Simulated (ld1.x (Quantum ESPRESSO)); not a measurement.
# Scandium: generating and testing a PAW potential

Task: generate the file, and judge it by its errors in other configurations, its logarithmic derivatives, its ghosts and its cutoff.

The numbers are computed with ld1.x (Quantum ESPRESSO) 7.5 (PBEsol, scalar-relativistic, spin-unpolarised reference atom).

## (1) The design

Typed settings, in words:

```json
{
 "element": "scandium (Sc, Z = 21)",
 "type": "PAW",
 "frozen core": "[Ne]",
 "valence charge": "11",
 "reference configuration": "3s2 3p6 3d1 4s2 4p0",
 "partial waves": "3s (bound): rcut 1.40, rcutus 1.65 bohr; 4s (bound): rcut 1.40, rcutus 1.65 bohr; 3p (bound): rcut 1.60, rcutus 1.65 bohr; 4p (bound, empty): rcut 1.60, rcutus 1.65 bohr; 3d (bound): rcut 1.20, rcutus 1.40 bohr; 3d channel at 1.15 Ry: rcut 1.20, rcutus 1.40 bohr; 4f channel at -0.05 Ry: rcut 1.10, rcutus 1.55 bohr; 4f channel at 0.45 Ry: rcut 1.10, rcutus 1.55 bohr",
 "local potential": "all-electron potential smoothed inside 1.15 bohr (lloc = -1)",
 "core correction": "Bessel-smoothed model core, default radius (core density twice the valence density)",
 "augmentation charge": "BESSEL, radius 1.05 bohr"
}
```

## (2) The generation run

Input file Sc.in:

```
 &input
   title='Sc', zed=21., rel=1, dft='PBESOL', iswitch=3,
   config='[Ar] 3d1 4s2 4p0 4f-2',
   nld=4, rlderiv=1.80, eminld=-6.0, emaxld=5.0, deld=0.02
 /
 &inputp
   pseudotype=3, lpaw=.true., tm=.true., lloc=-1, rcloc=1.15,
   nlcc=.true., new_core_ps=.true.,
   which_augfun='BESSEL', rmatch_augfun=1.05,
   file_pseudopw='Sc.UPF', file_wfcaegen='ae.wfc', file_wfcncgen='nc.wfc', file_beta='beta', file_chi='chi', file_wfcusgen='us.wfc'
 /
8
3S  1  0   2.00   0.00  1.40  1.65  0.0
4S  2  0   2.00   0.00  1.40  1.65  0.0
3P  2  1   6.00   0.00  1.60  1.65  0.0
4P  3  1   0.00   0.00  1.60  1.65  0.0
3D  3  2   1.00   0.00  1.20  1.40  0.0
3D  3  2   0.00   1.15  1.20  1.40  0.0
4F  4  3  -2.00  -0.05  1.10  1.55  0.0
4F  4  3  -2.00   0.45  1.10  1.55  0.0
 &test
   configts(1)='3s2 3p6 3d1 4s2 4p0'
 /
```

On the command line:

```console
$ ld1.x < Sc.in > Sc.out
```

The output, Sc.out (without the banner and most projector matrices):

```text
     Program LD1 v.7.5
     --------------------------- All-electron run ----------------------------

     Sc
     scalar relativistic calculation

     atomic number is 21.00
     dft =PBESOL   lsd =0 sic =0 latt =0  beta=0.20 tr2=1.0E-14
     Exchange-correlation= PBESOL
                           (   1   4  10   8   0   0   0)
     mesh =1173 r(mesh) = 100.03074 a.u. xmin = -7.00 dx = 0.01250
     1 Ry =  13.60569312 eV, c = 137.03599908

     n l     nl                  e(Ry)          e(Ha)          e(eV)
     1 0     1S 1( 2.00)      -322.7766      -161.3883     -4391.5994
     2 0     2S 1( 2.00)       -34.8140       -17.4070      -473.6682
     2 1     2P 1( 6.00)       -28.5141       -14.2570      -387.9538
     3 0     3S 1( 2.00)        -4.0333        -2.0167       -54.8761
     3 1     3P 1( 6.00)        -2.4658        -1.2329       -33.5484
     3 2     3D 1( 1.00)        -0.2386        -0.1193        -3.2462
     4 0     4S 1( 2.00)        -0.3078        -0.1539        -4.1880
     4 1     4P 1( 0.00)        -0.1066        -0.0533        -1.4505

     final scf error:  4.7E-15 reached in  30 iterations

     Etot =   -1526.292070 Ry,    -763.146035 Ha,  -20766.261521 eV

     Ekin =    1537.665651 Ry,     768.832826 Ha,   20921.006979 eV
     Encl =   -3627.711114 Ry,   -1813.855557 Ha,  -49357.524158 eV
     Eh   =     639.631808 Ry,     319.815904 Ha,    8702.634097 eV
     Exc  =     -75.878416 Ry,     -37.939208 Ha,   -1032.378439 eV

     normalization and overlap integrals

     s(1S/1S) =  1.000000  <r> =   0.0731  <r2> =    0.0072  r(max) =   0.0476
     s(2S/2S) =  1.000000  <r> =   0.3439  <r2> =    0.1400  r(max) =   0.2845
     s(2P/2P) =  1.000000  <r> =   0.3079  <r2> =    0.1171  r(max) =   0.2329
     s(3S/3S) =  1.000000  <r> =   1.0758  <r2> =    1.3358  r(max) =   0.9213
     s(3P/3P) =  1.000000  <r> =   1.1694  <r2> =    1.6135  r(max) =   0.9685
     s(3D/3D) =  1.000000  <r> =   1.8674  <r2> =    4.8053  r(max) =   1.0974
     s(4S/4S) =  1.000000  <r> =   3.7092  <r2> =   15.8151  r(max) =   3.0971
     s(4P/4P) =  1.000000  <r> =   5.0162  <r2> =   29.5030  r(max) =   4.0268

     ------------------------ End of All-electron run ------------------------

     --------------------- Generating PAW atomic setup --------------------

      Generating local potential from pseudized AE potential:
      Matching radius rcloc =   1.1500

      Local pseudo, rcloc= 1.139 Estimated cut-off energy=    18.81 Ry

      Computing core charge for nlcc:

       r > 0.56 : true rho core
      Core charge pseudized with two Bessel functions
      Integrated core pseudo-charge :   6.10
      Wfc-us  3S rcutus= 1.658  Estimated cut-off energy=    19.35 Ry
      Wfc-us  4S rcutus= 1.658  Estimated cut-off energy=    38.76 Ry
      Wfc-us  3P rcutus= 1.658  Estimated cut-off energy=    29.93 Ry
      Wfc-us  4P rcutus= 1.658  Estimated cut-off energy=    51.74 Ry
      Wfc-us  3D rcutus= 1.392  Estimated cut-off energy=    58.00 Ry
      Wfc-us  3D rcutus= 1.392  Estimated cut-off energy=    63.77 Ry
      Wfc-us  4F rcutus= 1.538  Estimated cut-off energy=    58.96 Ry
      Wfc-us  4F rcutus= 1.538  Estimated cut-off energy=    59.33 Ry

     Required augmentation: BESSEL   radius:    1.050000
     Suggested rho cutoff for augmentation: 138.36 Ry

     Estimated PAW energy = -154.768359 Ryd

     The PAW screened D coefficients
     8.37099     3.33652     0.00000     0.00000     0.00000     0.00000
     0.00000     0.00000
     3.33652     1.23331     0.00000     0.00000     0.00000     0.00000
     0.00000     0.00000
     0.00000     0.00000     0.66381     0.32861     0.00000     0.00000
     0.00000     0.00000
     0.00000     0.00000     0.32861     0.08639     0.00000     0.00000
     0.00000     0.00000
     0.00000     0.00000     0.00000     0.00000    -0.43319    -0.33843
     0.00000     0.00000
     0.00000     0.00000     0.00000     0.00000    -0.33843    -0.24511
     0.00000     0.00000
     0.00000     0.00000     0.00000     0.00000     0.00000     0.00000
    -0.01134    -0.01284
     0.00000     0.00000     0.00000     0.00000     0.00000     0.00000
    -0.01284    -0.01422

     The PAW descreened D coefficients (US)
     1.44769    -0.02017     0.00000     0.00000     0.00000     0.00000
     0.00000     0.00000
    -0.02017    -0.22946     0.00000     0.00000     0.00000     0.00000
     0.00000     0.00000
     0.00000     0.00000     2.16361     0.12424     0.00000     0.00000
     0.00000     0.00000
     0.00000     0.00000     0.12424    -0.08210     0.00000     0.00000
     0.00000     0.00000
     0.00000     0.00000     0.00000     0.00000     1.06783     1.09976
     0.00000     0.00000
     0.00000     0.00000     0.00000     0.00000     1.09976     1.12029
     0.00000     0.00000
     0.00000     0.00000     0.00000     0.00000     0.00000     0.00000
    -0.09537    -0.09424
     0.00000     0.00000     0.00000     0.00000     0.00000     0.00000
    -0.09424    -0.09277

     ------------------- End of pseudopotential generation -------------------

     [... the all-electron block is printed once more ...]


     Computing logarithmic derivative in   1.79813
     Computing logarithmic derivative in   1.79813
     Computing the partial wave expansion
     R is outside the sphere for l=    0 j= 0.00
     R is outside the sphere for l=    0 j= 0.00
     R is outside the sphere for l=    1 j= 0.00
     R is outside the sphere for l=    1 j= 0.00
     R is outside the sphere for l=    2 j= 0.00
     R is outside the sphere for l=    2 j= 0.00
     R is outside the sphere for l=    3 j= 0.00
     R is outside the sphere for l=    3 j= 0.00

     ---------------------- Testing the pseudopotential ----------------------

     Sc
     scalar relativistic calculation

     atomic number is 21.00   valence charge is 11.00
     dft = SLA  PW   PSX  PSC   lsd =0 sic =0 latt =0  beta=0.20 tr2=1.0E-14
     mesh =1173 r(mesh) = 100.03074 xmin = -7.00 dx = 0.01250

     n l     nl             e AE (Ry)        e PS (Ry)    De AE-PS (Ry)
     1 0     3S   1( 2.00)       -4.03332       -4.03329       -0.00002
     2 1     3P   1( 6.00)       -2.46576       -2.46573       -0.00003
     3 2     3D   1( 1.00)       -0.23859       -0.23857       -0.00002
     2 0     4S   1( 2.00)       -0.30781       -0.30781       -0.00000
     3 1     4P   1( 0.00)       -0.10661       -0.10660       -0.00000

     eps = 1.6E-16  iter =  6

     Etot =   -1526.292070 Ry,    -763.146035 Ha,  -20766.261521 eV
     Etotps =  -154.768368 Ry,     -77.384184 Ha,   -2105.730920 eV

     Ekin =     111.593735 Ry,      55.796868 Ha,    1518.310116 eV
     Encl =    -263.612316 Ry,    -131.806158 Ha,   -3586.628271 eV
     Ehrt =      73.128729 Ry,      36.564365 Ha,     994.967050 eV
     Ecxc =     -75.878517 Ry,     -37.939258 Ha,   -1032.379815 eV
     (Ecc =     -21.373385 Ry,     -10.686693 Ha,    -290.799718 eV)

     ---------------------- End of pseudopotential test ----------------------
```

It took 1.7 s on 1 thread of Neoverse-V2, shared host. (Generation and the later configuration tests together.)

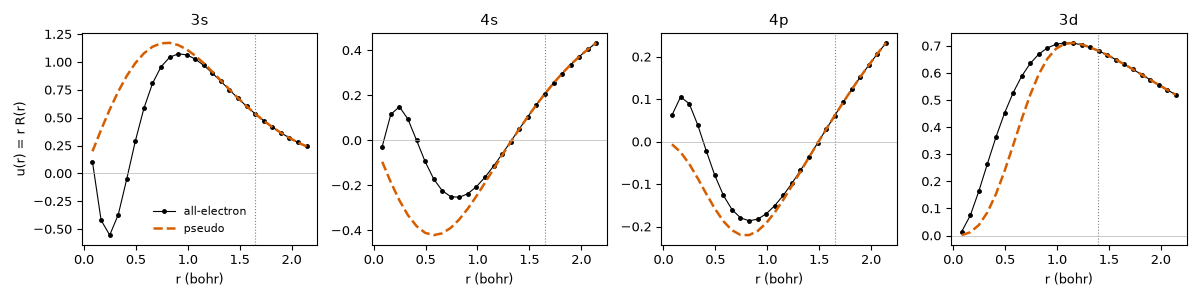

Bound waves of the atom and their pseudo partners (3s, 4s, 4p, 3d), with the matching radii dotted. The curves join 26 sampled radii, too few to resolve the innermost nodes.

## (3) Transferability test

Input file Sc.test.in:

```
 &input
   title='Sc', zed=21., rel=1, dft='PBESOL', iswitch=2,
   config='[Ar] 3d1 4s2 4p0 4f-2'
 /
 &test
   file_pseudo='Sc.UPF', nconf=8,
   configts(1)='3s2 3p6 3d1 4s2 4p0',
   configts(2)='3s2 3p6 3d1 4s1 4p0',
   configts(3)='3s2 3p6 3d1 4s0 4p0',
   configts(4)='3s2 3p6 3d0 4s0 4p0',
   configts(5)='3s2 3p6 3d0 4s2 4p1',
   configts(6)='3s2 3p6 3d1 4s1 4p1',
   configts(7)='3s2 3p6 3d1.5 4s1.5 4p0',
   configts(8)='3s2 3p6 3d2 4s1 4p0'
 /
```

On the command line:

```console
$ ld1.x < Sc.test.in > Sc.test.out
```

Sc.test.out, the pseudopotential blocks:

```text
     ---------------------- Testing the pseudopotential ----------------------

     Sc
     scalar relativistic calculation

     atomic number is 21.00   valence charge is 11.00
     dft =SLA  PW   PSX  PSC   lsd =0 sic =0 latt =0  beta=0.20 tr2=1.0E-14
     mesh =1173 r(mesh) = 100.03074 xmin = -7.00 dx = 0.01250

     n l     nl             e AE (Ry)        e PS (Ry)    De AE-PS (Ry)
     1 0     3S   1( 2.00)       -4.03332       -4.03329       -0.00002
     2 1     3P   1( 6.00)       -2.46576       -2.46573       -0.00003
     3 2     3D   1( 1.00)       -0.23859       -0.23857       -0.00002
     2 0     4S   1( 2.00)       -0.30781       -0.30781       -0.00000
     3 1     4P   1( 0.00)       -0.10661       -0.10660       -0.00000

     eps = 1.9E-16  iter =  6

     Etot =   -1526.292070 Ry,    -763.146035 Ha,  -20766.261521 eV
     Etotps =  -154.768368 Ry,     -77.384184 Ha,   -2105.730920 eV

     Ekin =     111.593735 Ry,      55.796868 Ha,    1518.310113 eV
     Encl =    -263.612315 Ry,    -131.806158 Ha,   -3586.628268 eV
     Ehrt =      73.128729 Ry,      36.564365 Ha,     994.967050 eV
     Ecxc =     -75.878517 Ry,     -37.939258 Ha,   -1032.379815 eV
     (Ecc =     -21.373385 Ry,     -10.686693 Ha,    -290.799718 eV)

     ---------------------- End of pseudopotential test ----------------------

     ---------------------- Testing the pseudopotential ----------------------

     Sc
     [...]
     n l     nl             e AE (Ry)        e PS (Ry)    De AE-PS (Ry)
     1 0     3S   1( 2.00)       -4.54851       -4.54850       -0.00001
     2 1     3P   1( 6.00)       -2.98067       -2.98067       -0.00000
     3 2     3D   1( 1.00)       -0.73345       -0.73342       -0.00003
     2 0     4S   1( 1.00)       -0.71446       -0.71445       -0.00000
     3 1     4P   1( 0.00)       -0.46304       -0.46304       -0.00000

     eps = 3.2E-15  iter =  6

     Etot =   -1525.784699 Ry,    -762.892350 Ha,  -20759.358392 eV
     Etotps =  -154.260967 Ry,     -77.130483 Ha,   -2098.827376 eV
     dEtot_ae =       0.507371 Ry
     dEtot_ps =       0.507401 Ry,   Delta E=      -0.000030 Ry

     [...]
     ---------------------- End of pseudopotential test ----------------------

     ---------------------- Testing the pseudopotential ----------------------

     Sc
     [...]
     n l     nl             e AE (Ry)        e PS (Ry)    De AE-PS (Ry)
     1 0     3S   1( 2.00)       -5.16039       -5.16039       -0.00001
     2 1     3P   1( 6.00)       -3.59010       -3.59012        0.00002
     3 2     3D   1( 1.00)       -1.31185       -1.31178       -0.00006
     2 0     4S   1( 0.00)       -1.14970       -1.14970        0.00000
     3 1     4P   1( 0.00)       -0.84764       -0.84764        0.00000

     eps = 5.9E-15  iter =  7

     Etot =   -1524.854871 Ry,    -762.427435 Ha,  -20746.707427 eV
     Etotps =  -153.331085 Ry,     -76.665542 Ha,   -2086.175687 eV
     dEtot_ae =       1.437199 Ry
     dEtot_ps =       1.437283 Ry,   Delta E=      -0.000084 Ry

     [...]
     ---------------------- End of pseudopotential test ----------------------

     ---------------------- Testing the pseudopotential ----------------------

     Sc
     [...]
     n l     nl             e AE (Ry)        e PS (Ry)    De AE-PS (Ry)
     1 0     3S   1( 2.00)       -6.33970       -6.33879       -0.00091
     2 1     3P   1( 6.00)       -4.74147       -4.74071       -0.00076
     3 2     3D   1( 0.00)       -2.37088       -2.37036       -0.00052
     2 0     4S   1( 0.00)       -1.81434       -1.81420       -0.00014
     3 1     4P   1( 0.00)       -1.43528       -1.43504       -0.00024

     eps = 1.9E-15  iter = 10

     Etot =   -1523.030818 Ry,    -761.515409 Ha,  -20721.889923 eV
     Etotps =  -151.507329 Ry,     -75.753664 Ha,   -2061.362222 eV
     dEtot_ae =       3.261252 Ry
     dEtot_ps =       3.261039 Ry,   Delta E=       0.000213 Ry

     [...]
     ---------------------- End of pseudopotential test ----------------------

     ---------------------- Testing the pseudopotential ----------------------

     Sc
     [...]
     n l     nl             e AE (Ry)        e PS (Ry)    De AE-PS (Ry)
     1 0     3S   1( 2.00)       -4.48244       -4.48190       -0.00054
     2 1     3P   1( 6.00)       -2.89442       -2.89391       -0.00051
     3 2     3D   1( 0.00)       -0.58196       -0.58182       -0.00013
     2 0     4S   1( 2.00)       -0.42963       -0.42962       -0.00001
     3 1     4P   1( 1.00)       -0.18409       -0.18408       -0.00001

     eps = 8.3E-15  iter = 16

     Etot =   -1526.035661 Ry,    -763.017830 Ha,  -20762.772894 eV
     Etotps =  -154.512123 Ry,     -77.256061 Ha,   -2102.244527 eV
     dEtot_ae =       0.256409 Ry
     dEtot_ps =       0.256245 Ry,   Delta E=       0.000164 Ry

     [...]
     ---------------------- End of pseudopotential test ----------------------

     ---------------------- Testing the pseudopotential ----------------------

     Sc
     [...]
     n l     nl             e AE (Ry)        e PS (Ry)    De AE-PS (Ry)
     1 0     3S   1( 2.00)       -4.12830       -4.12829       -0.00001
     2 1     3P   1( 6.00)       -2.56020       -2.56018       -0.00002
     3 2     3D   1( 1.00)       -0.32150       -0.32147       -0.00003
     2 0     4S   1( 1.00)       -0.35800       -0.35800       -0.00000
     3 1     4P   1( 1.00)       -0.14901       -0.14901       -0.00000

     eps = 6.6E-15  iter =  9

     Etot =   -1526.086926 Ry,    -763.043463 Ha,  -20763.470388 eV
     Etotps =  -154.563213 Ry,     -77.281606 Ha,   -2102.939638 eV
     dEtot_ae =       0.205144 Ry
     dEtot_ps =       0.205155 Ry,   Delta E=      -0.000011 Ry

     [...]
     ---------------------- End of pseudopotential test ----------------------

     ---------------------- Testing the pseudopotential ----------------------

     Sc
     [...]
     n l     nl             e AE (Ry)        e PS (Ry)    De AE-PS (Ry)
     1 0     3S   1( 2.00)       -3.90693       -3.90704        0.00011
     2 1     3P   1( 6.00)       -2.34605       -2.34615        0.00010
     3 2     3D   1( 1.50)       -0.15376       -0.15374       -0.00002
     2 0     4S   1( 1.50)       -0.27975       -0.27975        0.00000
     3 1     4P   1( 0.00)       -0.09280       -0.09280        0.00000

     eps = 8.4E-15  iter = 10

     Etot =   -1526.242340 Ry,    -763.121170 Ha,  -20765.584910 eV
     Etotps =  -154.718574 Ry,     -77.359287 Ha,   -2105.053442 eV
     dEtot_ae =       0.049730 Ry
     dEtot_ps =       0.049794 Ry,   Delta E=      -0.000064 Ry

     [...]
     ---------------------- End of pseudopotential test ----------------------

     ---------------------- Testing the pseudopotential ----------------------

     Sc
     [...]
     n l     nl             e AE (Ry)        e PS (Ry)    De AE-PS (Ry)
     1 0     3S   1( 2.00)       -3.81999       -3.82022        0.00023
     2 1     3P   1( 6.00)       -2.26388       -2.26411        0.00023
     3 2     3D   1( 2.00)       -0.10036       -0.10037        0.00001
     2 0     4S   1( 1.00)       -0.26159       -0.26162        0.00003
     3 1     4P   1( 0.00)       -0.08552       -0.08554        0.00002

     eps = 9.5E-15  iter = 10

     Etot =   -1526.169783 Ry,    -763.084891 Ha,  -20764.597721 eV
     Etotps =  -154.645964 Ry,     -77.322982 Ha,   -2104.065534 eV
     dEtot_ae =       0.122287 Ry
     dEtot_ps =       0.122404 Ry,   Delta E=      -0.000117 Ry

     [...]
     ---------------------- End of pseudopotential test ----------------------
```

The tests as a table, with energies relative to 3s2 3p6 3d1 4s2 4p0.

| valence configuration | charge | ΔE all-electron (eV) | error AE − PS (meV) |
| --- | --- | --- | --- |
| 3s2 3p6 3d1 4s1 4p0 | +1 | 6.903 | -0.4 |
| 3s2 3p6 3d1 4s0 4p0 | +2 | 19.554 | -1.1 |
| 3s2 3p6 3d0 4s0 4p0 | +3 | 44.372 | +2.9 |
| 3s2 3p6 3d0 4s2 4p1 | 0 | 3.489 | +2.2 |
| 3s2 3p6 3d1 4s1 4p1 | 0 | 2.791 | -0.1 |
| 3s2 3p6 3d1.5 4s1.5 4p0 | 0 | 0.677 | -0.9 |
| 3s2 3p6 3d2 4s1 4p0 | 0 | 1.664 | -1.6 |

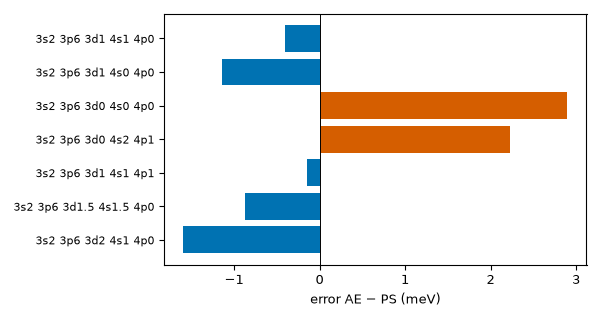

Error of the potential in each test configuration.

## (4) Does it scatter like the atom?

Taken from the files of the generation run. The phase is arctan(r·u′/u) with u = r·R, unwrapped, with energies in Ry. A pole is an energy at which the radial function vanishes at the test radius. The pseudo phase is shifted by a multiple of π to meet the all-electron one at the reference energy. Levels narrower than the energy grid can be missing from the poles. Left out: f, where the overlap operator is not positive , so their phases aren't trusted. The last column is the largest difference on the grid between −1 and +1 Ry.

| channel | radius (bohr) | reference (Ry) | poles AE | poles PS | window around the reference with phases within 0.05 rad (Ry) | largest difference near zero (rad) |
| --- | --- | --- | --- | --- | --- | --- |
| s | 1.80 | -0.31 | -3.31 | -3.31 | the whole range | 0.000 |
| p | 1.80 | -0.11 | -1.50 | -1.50 | below 4.3 | 0.000 |
| d | 1.80 | -0.24 | 1.18 | 1.18 | the whole range | 0.000 |

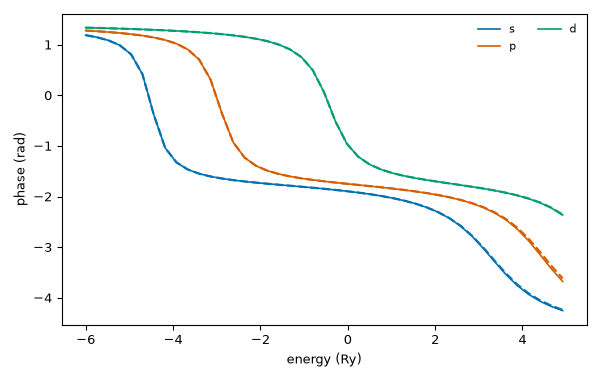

Phases by channel: all-electron solid, pseudo dashed.

## (5) Plane-wave convergence, by spherical Bessel functions

This step uses the generator's waves and projectors in a separate script. Basis: spherical Bessel functions vanishing at 20 bohr, q² up to the cutoff; potential fixed at the reference.

No cutoffs are read. The overlap operator is not positive in f (lowest eigenvalue -1282.852), so the test is not defined there. The ghost test is not conclusive.

## (6) What came out

```
                                                quantity                              value
                                                 cutoffs                     not determined
                                            bound ghosts                     not determined
                            largest test error (AE − PS)  +2.9 meV, for 3s2 3p6 3d0 4s0 4p0
largest phase difference near zero energy, channels read                          0.000 rad
         lowest eigenvalue of the overlap (Bessel basis)                      -1282.852 (f)
```

In words: The overlap operator is not positive definite in f, so a plane-wave run would break down once the basis is large enough. The worst unpolarised test, 3s2 3p6 3d0 4s0 4p0, is off by 2.9 meV on 44.4 eV; by total energies transferability rates as very good. No cutoffs are read. Ghosts could not be judged. Near zero energy the phases of the channels with partial waves that could be evaluated agree within 0.001 rad. These are tests on the free atom; a crystal test is still owed.
